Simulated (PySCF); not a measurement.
**Run report: SnN4H8, geometry relaxation**

SnN4H8 (Sn(NH2)4), SMILES [NH2][Sn]([NH2])([NH2])[NH2], computed with PBE0-D3(BJ)/def2-SVP geometry optimisation, gas phase (PySCF 2.14.0).

It belongs to a series of runs on one base structure; here: ligand (all four): Me to NH2.

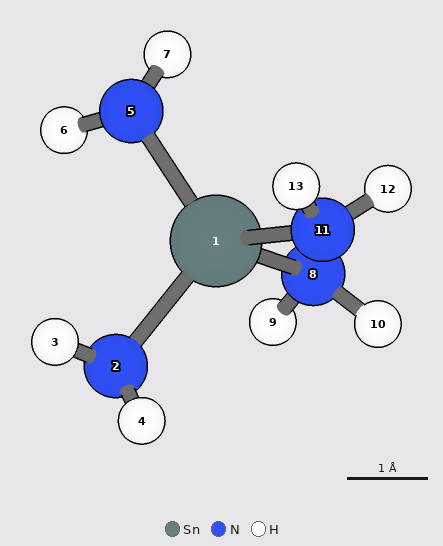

Figure 1. The starting structure (ball-and-stick view, seen at a tilt; atoms are numbered from 1 in the order of the input). Sticks mark near contacts. Bond lengths as drawn: H–N 0.91 to 1.07 Å and N–Sn 1.97 to 2.12 Å.

## The input
```
{"job": {"xc": "PBE0", "basis": "def2-SVP", "d3": "d3bj", "grid": 1, "maxiter": 30, "shake": 0.03, "kind": "geom"}, "charge": 0, "multiplicity": 1}
Sn     0.060800    -0.075970     0.013060
N      0.015490     0.302300     2.000470
H      0.643030    -0.292210     2.443070
H     -0.763910     0.116640     2.422060
N      1.920530    -0.405720    -0.538560
H      2.562910     0.219870    -0.004710
H      2.130630    -0.208260    -1.487710
N     -0.685310     1.631250    -1.008050
H     -0.488700     2.497530    -0.472320
H     -1.751740     1.594600    -0.999730
N     -1.257460    -1.545570    -0.473590
H     -1.498860    -1.483230    -1.450240
H     -0.856780    -2.403320    -0.421560
```

The first line tells a small driver script what to run in PySCF; the rest is the geometry in Å.

Hardware: 1 CPU thread, shared host.

Command:
```bash
OMP_NUM_THREADS=1 python <driver script> task.json out
```

## The program's output
```
step   0  E = -437.68426547  max force = 0.131453
step   1  E = -437.71435395  max force = 0.008947
step   2  E = -437.71545349  max force = 0.007223
step   3  E = -437.71577817  max force = 0.002352
step   4  E = -437.71589911  max force = 0.001087
step   5  E = -437.71596437  max force = 0.001086
step   6  E = -437.71601225  max force = 0.000740
step   7  E = -437.71605203  max force = 0.000851
step   8  E = -437.71613421  max force = 0.001243
step   9  E = -437.71622232  max force = 0.002145
step  10  E = -437.71632104  max force = 0.001892
step  11  E = -437.71640648  max force = 0.000755
step  12  E = -437.71642299  max force = 0.000510
step  13  E = -437.71643642  max force = 0.000309
optimisation converged
```

## Trajectory as extended XYZ (Å, eV, eV/Å), 14 frames, from step=0 to step=13
```
13
Properties=species:S:1:pos:R:3:forces:R:3 step=0 energy=-11909.99550
Sn    0.0608   -0.0760    0.0131   -2.1030   1.6566  -0.4505
N     0.0155    0.3023    2.0005    5.1283   2.3218  -3.8744
H     0.6430   -0.2922    2.4431    2.0398  -1.3193   1.1791
H    -0.7639    0.1166    2.4221   -6.7596  -1.1749   3.0121
N     1.9205   -0.4057   -0.5386    1.9488   0.3019   1.6158
H     2.5629    0.2199   -0.0047   -0.5076  -0.7006  -0.3741
H     2.1306   -0.2083   -1.4877    0.0072   0.1309  -1.3433
N    -0.6853    1.6313   -1.0080   -1.4115  -0.3230   0.6834
H    -0.4887    2.4975   -0.4723    0.0756  -0.6215  -0.2348
H    -1.7517    1.5946   -0.9997    1.6595  -0.0588  -0.0619
N    -1.2575   -1.5456   -0.4736   -1.4492   3.1642  -0.2151
H    -1.4989   -1.4832   -1.4502   -0.3734   0.3465  -0.5764
H    -0.8568   -2.4033   -0.4216    1.7450  -3.7237   0.6400
13
Properties=species:S:1:pos:R:3:forces:R:3 step=1 energy=-11910.81425
Sn    0.0218   -0.0240   -0.0043    0.3076  -0.3657   0.0338
N     0.0244    0.3172    2.0101    0.4601  -0.1177  -0.0861
H     0.7217   -0.2581    2.4884   -0.1659   0.0989   0.0143
H    -0.8752    0.1411    2.4495   -0.0816  -0.0766  -0.0231
N     1.9762   -0.3786   -0.5442   -0.1262  -0.0003   0.2649
H     2.6270    0.2010   -0.0138   -0.0408  -0.0334   0.0272
H     2.1722   -0.1962   -1.5278   -0.1893   0.0062   0.0089
N    -0.7030    1.5864   -0.9912   -0.3909   0.3801   0.0198
H    -0.4950    2.4262   -0.4473    0.1157   0.0257  -0.1025
H    -1.7234    1.5352   -0.9834   -0.0311   0.0084  -0.1526
N    -1.2862   -1.5210   -0.5098    0.1677   0.0296  -0.1319
H    -1.5678   -1.4361   -1.4895    0.0181  -0.0273   0.1025
H    -0.8621   -2.4454   -0.4145   -0.0435   0.0722   0.0249
13
Properties=species:S:1:pos:R:3:forces:R:3 step=2 energy=-11910.84417
Sn    0.0209   -0.0220   -0.0015   -0.2274   0.3714  -0.1855
N     0.0581    0.2944    2.0097    0.0563  -0.0816   0.1167
H     0.7546   -0.2812    2.4865   -0.1091   0.0530  -0.0319
H    -0.8461    0.1037    2.4452    0.1272   0.0069  -0.0586
N     1.9574   -0.3910   -0.5139    0.0317  -0.0370   0.0061
H     2.6078    0.1840    0.0190    0.0263   0.0161   0.0034
H     2.1327   -0.2011   -1.5001   -0.0212  -0.0038   0.0334
N    -0.7322    1.6197   -1.0089    0.0516  -0.2811   0.2488
H    -0.5066    2.4722   -0.4940    0.0618  -0.0156  -0.0358
H    -1.7521    1.5801   -1.0283   -0.0124  -0.0264  -0.0401
N    -1.2691   -1.5217   -0.5063    0.0895  -0.1053  -0.1150
H    -1.5527   -1.4443   -1.4842   -0.0122  -0.0323   0.0511
H    -0.8420   -2.4450   -0.4008   -0.0620   0.1356   0.0074
13
Properties=species:S:1:pos:R:3:forces:R:3 step=3 energy=-11910.85301
Sn    0.0149   -0.0115   -0.0033   -0.1209   0.0813  -0.0102
N     0.0696    0.2949    2.0090   -0.0342  -0.0136   0.0683
H     0.7623   -0.2842    2.4817   -0.0115  -0.0102  -0.0139
H    -0.8320    0.0994    2.4447    0.0645   0.0205  -0.0184
N     1.9497   -0.3882   -0.5039    0.0700  -0.0271  -0.0063
H     2.6015    0.1866    0.0283    0.0142   0.0068  -0.0134
H     2.1211   -0.1992   -1.4902    0.0284  -0.0026  -0.0006
N    -0.7374    1.6076   -1.0044   -0.0567  -0.0461   0.1153
H    -0.5010    2.4660   -0.5055    0.0103   0.0017  -0.0579
H    -1.7574    1.5699   -1.0329    0.0341   0.0121  -0.0242
N    -1.2672   -1.5144   -0.5125    0.0471  -0.0539  -0.0623
H    -1.5539   -1.4449   -1.4887   -0.0160  -0.0135   0.0062
H    -0.8396   -2.4340   -0.4000   -0.0293   0.0446   0.0174
13
Properties=species:S:1:pos:R:3:forces:R:3 step=4 energy=-11910.85630
Sn    0.0082   -0.0039   -0.0023    0.0238  -0.0559   0.0320
N     0.0781    0.2927    2.0140   -0.0372   0.0171  -0.0177
H     0.7690   -0.2942    2.4773    0.0339  -0.0379  -0.0066
H    -0.8196    0.0974    2.4544   -0.0025   0.0189   0.0063
N     1.9510   -0.3857   -0.4975   -0.0332   0.0024   0.0135
H     2.6045    0.1889    0.0332   -0.0061   0.0092  -0.0049
H     2.1269   -0.2015   -1.4838    0.0204  -0.0042  -0.0114
N    -0.7506    1.6043   -1.0009   -0.0398   0.0180   0.0437
H    -0.5054    2.4733   -0.5269    0.0015   0.0093  -0.0414
H    -1.7694    1.5714   -1.0381    0.0101   0.0106  -0.0068
N    -1.2660   -1.5131   -0.5179    0.0304   0.0302  -0.0212
H    -1.5566   -1.4517   -1.4929   -0.0030   0.0020  -0.0066
H    -0.8395   -2.4301   -0.3964    0.0017  -0.0196   0.0212
13
Properties=species:S:1:pos:R:3:forces:R:3 step=5 energy=-11910.85807
Sn    0.0035    0.0003   -0.0002    0.0554  -0.0559   0.0201
N     0.0860    0.2890    2.0161   -0.0112   0.0120  -0.0130
H     0.7755   -0.3094    2.4674    0.0212  -0.0276  -0.0023
H    -0.8092    0.0990    2.4629   -0.0211   0.0161   0.0166
N     1.9479   -0.3826   -0.4912   -0.0306   0.0231   0.0005
H     2.5996    0.1959    0.0376   -0.0069   0.0082  -0.0011
H     2.1288   -0.2047   -1.4781    0.0093  -0.0105  -0.0030
N    -0.7630    1.6021   -0.9977   -0.0190   0.0243  -0.0017
H    -0.5084    2.4819   -0.5511    0.0034   0.0086  -0.0185
H    -1.7809    1.5743   -1.0389   -0.0070   0.0059   0.0070
N    -1.2609   -1.5124   -0.5205   -0.0059   0.0261  -0.0129
H    -1.5518   -1.4572   -1.4956    0.0072   0.0010  -0.0044
H    -0.8364   -2.4282   -0.3885    0.0052  -0.0312   0.0126
13
Properties=species:S:1:pos:R:3:forces:R:3 step=6 energy=-11910.85938
Sn    0.0003    0.0021    0.0023    0.0230  -0.0311   0.0086
N     0.0939    0.2851    2.0196    0.0244  -0.0096  -0.0222
H     0.7792   -0.3285    2.4584   -0.0073  -0.0070   0.0030
H    -0.7995    0.1077    2.4749   -0.0215   0.0110   0.0102
N     1.9453   -0.3752   -0.4869   -0.0003   0.0381   0.0003
H     2.5926    0.2119    0.0380   -0.0051   0.0027  -0.0015
H     2.1312   -0.2080   -1.4748   -0.0071  -0.0139   0.0027
N    -0.7761    1.5991   -0.9947   -0.0106   0.0010  -0.0286
H    -0.5095    2.4895   -0.5786    0.0088   0.0011   0.0048
H    -1.7940    1.5771   -1.0327   -0.0068   0.0021   0.0191
N    -1.2553   -1.5151   -0.5238   -0.0160   0.0211   0.0051
H    -1.5420   -1.4664   -1.5003    0.0156   0.0002  -0.0054
H    -0.8354   -2.4314   -0.3792    0.0029  -0.0157   0.0038
13
Properties=species:S:1:pos:R:3:forces:R:3 step=7 energy=-11910.86046
Sn   -0.0016    0.0014    0.0043    0.0080   0.0072  -0.0112
N     0.1007    0.2814    2.0209    0.0430  -0.0295  -0.0053
H     0.7773   -0.3481    2.4518   -0.0268   0.0098   0.0107
H    -0.7928    0.1218    2.4830   -0.0116   0.0086  -0.0003
N     1.9446   -0.3641   -0.4848    0.0199   0.0389   0.0059
H     2.5865    0.2347    0.0334   -0.0020   0.0003  -0.0040
H     2.1322   -0.2108   -1.4745   -0.0164  -0.0131   0.0038
N    -0.7891    1.5933   -0.9918   -0.0057  -0.0146  -0.0438
H    -0.5086    2.4911   -0.6026    0.0121  -0.0037   0.0184
H    -1.8072    1.5773   -1.0176   -0.0091   0.0018   0.0254
N    -1.2495   -1.5187   -0.5259   -0.0267  -0.0035   0.0084
H    -1.5266   -1.4759   -1.5054    0.0179  -0.0038  -0.0056
H    -0.8353   -2.4356   -0.3685   -0.0027   0.0015  -0.0025
13
Properties=species:S:1:pos:R:3:forces:R:3 step=8 energy=-11910.86269
Sn   -0.0037   -0.0020    0.0074   -0.0320   0.0632  -0.0297
N     0.1169    0.2718    2.0236    0.0555  -0.0639   0.0127
H     0.7648   -0.3953    2.4437   -0.0511   0.0372   0.0211
H    -0.7781    0.1623    2.4979    0.0088   0.0038  -0.0235
N     1.9458   -0.3319   -0.4829    0.0499   0.0271   0.0134
H     2.5731    0.2991    0.0143    0.0046  -0.0011  -0.0083
H     2.1330   -0.2158   -1.4774   -0.0260  -0.0088   0.0020
N    -0.8209    1.5770   -0.9849   -0.0034  -0.0435  -0.0611
H    -0.5057    2.4869   -0.6568    0.0181  -0.0081   0.0385
H    -1.8388    1.5770   -0.9685   -0.0078   0.0033   0.0337
N    -1.2358   -1.5303   -0.5320   -0.0277  -0.0311   0.0154
H    -1.4827   -1.5026   -1.5200    0.0192  -0.0092  -0.0044
H    -0.8372   -2.4484   -0.3422   -0.0080   0.0312  -0.0096
13
Properties=species:S:1:pos:R:3:forces:R:3 step=9 energy=-11910.86509
Sn   -0.0041   -0.0079    0.0093   -0.0469   0.1103  -0.0391
N     0.1338    0.2585    2.0243    0.0429  -0.0795   0.0366
H     0.7362   -0.4514    2.4425   -0.0549   0.0552   0.0260
H    -0.7631    0.2171    2.5063    0.0235  -0.0037  -0.0411
N     1.9499   -0.2878   -0.4854    0.0563   0.0022   0.0154
H     2.5571    0.3852   -0.0200    0.0096  -0.0001  -0.0109
H     2.1328   -0.2210   -1.4847   -0.0261  -0.0016  -0.0029
N    -0.8596    1.5552   -0.9752   -0.0038  -0.0560  -0.0622
H    -0.5031    2.4718   -0.7164    0.0193  -0.0099   0.0471
H    -1.8740    1.5780   -0.8929   -0.0025   0.0067   0.0335
N    -1.2174   -1.5463   -0.5393   -0.0208  -0.0560   0.0102
H    -1.4187   -1.5394   -1.5379    0.0119  -0.0154   0.0000
H    -0.8391   -2.4639   -0.3085   -0.0084   0.0476  -0.0125
13
Properties=species:S:1:pos:R:3:forces:R:3 step=10 energy=-11910.86778
Sn   -0.0013   -0.0127    0.0073   -0.0469   0.0973  -0.0232
N     0.1358    0.2505    2.0225    0.0176  -0.0547   0.0386
H     0.7045   -0.4783    2.4537   -0.0358   0.0410   0.0166
H    -0.7656    0.2529    2.4977    0.0230  -0.0063  -0.0381
N     1.9548   -0.2592   -0.4940    0.0382  -0.0232   0.0129
H     2.5498    0.4405   -0.0534    0.0110   0.0037  -0.0117
H     2.1294   -0.2238   -1.4960   -0.0156   0.0054  -0.0055
N    -0.8797    1.5430   -0.9695   -0.0026  -0.0433  -0.0394
H    -0.4972    2.4564   -0.7360    0.0091  -0.0091   0.0350
H    -1.8881    1.5821   -0.8334    0.0031   0.0094   0.0225
N    -1.2043   -1.5600   -0.5427    0.0014  -0.0433  -0.0055
H    -1.3720   -1.5689   -1.5477   -0.0002  -0.0178   0.0041
H    -0.8356   -2.4746   -0.2862   -0.0024   0.0409  -0.0061
13
Properties=species:S:1:pos:R:3:forces:R:3 step=11 energy=-11910.87010
Sn    0.0032   -0.0149    0.0020   -0.0187   0.0279   0.0070
N     0.1235    0.2476    2.0184   -0.0104   0.0041   0.0166
H     0.6684   -0.4828    2.4740   -0.0001  -0.0031  -0.0007
H    -0.7876    0.2735    2.4729    0.0072  -0.0018  -0.0119
N     1.9605   -0.2442   -0.5081   -0.0008  -0.0388   0.0129
H     2.5518    0.4711   -0.0884    0.0062   0.0086  -0.0102
H     2.1206   -0.2264   -1.5130    0.0005   0.0098  -0.0061
N    -0.8867    1.5403   -0.9665    0.0018  -0.0038   0.0015
H    -0.4867    2.4436   -0.7199   -0.0039   0.0015   0.0026
H    -1.8879    1.5902   -0.7846   -0.0003   0.0052   0.0034
N    -1.1918   -1.5726   -0.5431    0.0247  -0.0069  -0.0293
H    -1.3372   -1.5972   -1.5516   -0.0115  -0.0129   0.0057
H    -0.8196   -2.4804   -0.2698    0.0051   0.0103   0.0085
13
Properties=species:S:1:pos:R:3:forces:R:3 step=12 energy=-11910.87055
Sn    0.0030   -0.0126    0.0010   -0.0056  -0.0013   0.0096
N     0.1197    0.2470    2.0183   -0.0116   0.0155   0.0008
H     0.6583   -0.4857    2.4771    0.0061  -0.0115  -0.0030
H    -0.7938    0.2771    2.4673   -0.0027  -0.0004   0.0002
N     1.9607   -0.2422   -0.5101   -0.0061  -0.0262   0.0085
H     2.5522    0.4771   -0.0974    0.0025   0.0068  -0.0062
H     2.1169   -0.2286   -1.5159    0.0019   0.0061  -0.0057
N    -0.8905    1.5421   -0.9641    0.0005   0.0100   0.0054
H    -0.4867    2.4439   -0.7175   -0.0041   0.0031  -0.0020
H    -1.8899    1.5948   -0.7728   -0.0005   0.0010  -0.0001
N    -1.1842   -1.5763   -0.5452    0.0215   0.0044  -0.0204
H    -1.3265   -1.6087   -1.5538   -0.0072  -0.0053   0.0037
H    -0.8085   -2.4801   -0.2645    0.0054  -0.0023   0.0093
13
Properties=species:S:1:pos:R:3:forces:R:3 step=13 energy=-11910.87092
Sn    0.0019   -0.0089    0.0002    0.0082  -0.0159   0.0024
N     0.1133    0.2462    2.0186   -0.0043   0.0159  -0.0091
H     0.6442   -0.4919    2.4777    0.0055  -0.0104  -0.0025
H    -0.8024    0.2810    2.4621   -0.0094  -0.0002   0.0090
N     1.9601   -0.2397   -0.5116   -0.0058  -0.0011   0.0011
H     2.5515    0.4857   -0.1089   -0.0019   0.0024  -0.0006
H     2.1119   -0.2319   -1.5184    0.0002  -0.0006  -0.0013
N    -0.8971    1.5462   -0.9595    0.0014   0.0150   0.0062
H    -0.4896    2.4472   -0.7160   -0.0028   0.0003  -0.0027
H    -1.8944    1.6014   -0.7582   -0.0004  -0.0032  -0.0027
N    -1.1702   -1.5821   -0.5492    0.0075   0.0046  -0.0033
H    -1.3090   -1.6253   -1.5577    0.0002   0.0023  -0.0001
H    -0.7895   -2.4800   -0.2570    0.0016  -0.0089   0.0035
```

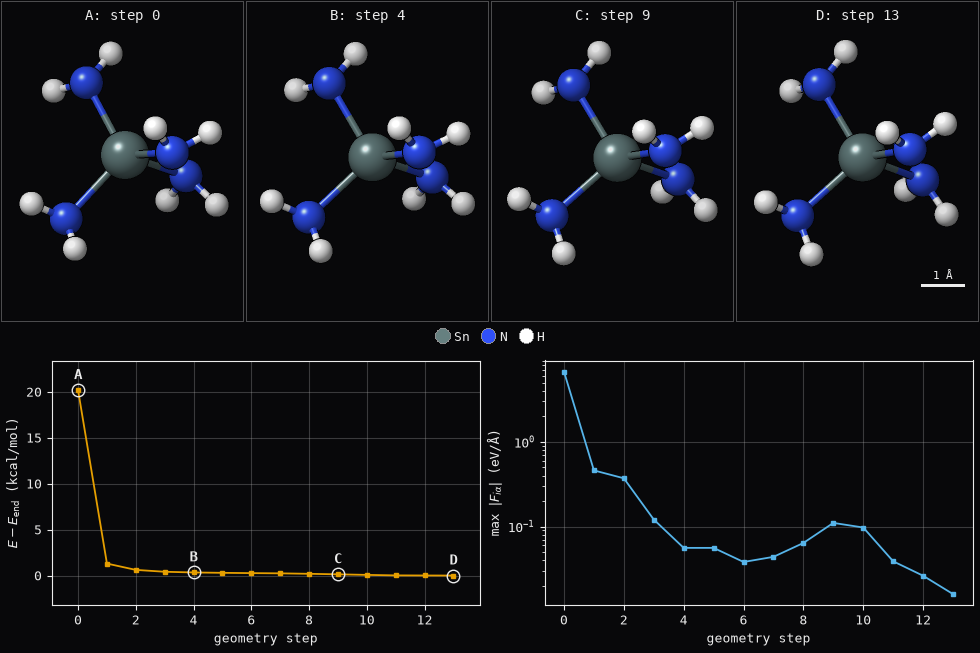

Figure 2. Frames of the relaxation (ball-and-stick view, seen at a tilt) above the curves, on which the letters mark them (steps are counted from 0).

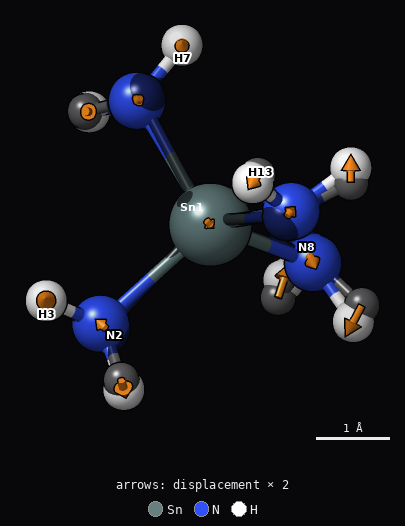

Figure 3. Start (faint) and end (solid) with the displacements as orange arrows, magnified 2 times (ball-and-stick view, seen at a tilt). The two geometries are laid on each other by the best rigid fit. The atom that moves furthest after the best rigid fit is H9 (0.26 Å). By element the largest moves are H 0.26 Å, N 0.14 Å, Sn 0.09 Å. Among the contacts that change: N2–H4 0.905 → 1.018 Å, Sn1–N8 2.125 → 2.037 Å, N11–H13 0.948 → 1.018 Å, Sn1–N5 1.968 → 2.037 Å. Among the angles that change: N2–Sn1–N5 109.1° → 102.2°, H12–N11–H13 102.1° → 107.3°, N2–Sn1–N8 108.3° → 113.3°. The energy falls by 20.2 kcal/mol in 13 geometry steps. Largest force component: 6.8 eV/Å at the start, 0.016 eV/Å at the end. (Atoms are counted from 1 in the order of the input.)

## Key numbers

| quantity | value |
| --- | --- |
| outcome | converged |
| total energy | −437.716436 hartree |
| dipole moment | 0.06 D |
| point group | C2 |
| wall time | 93 s |
| peak memory | 0.47 GiB |

Hardware: one thread of AMD EPYC 7B13. The machine was shared with other jobs.
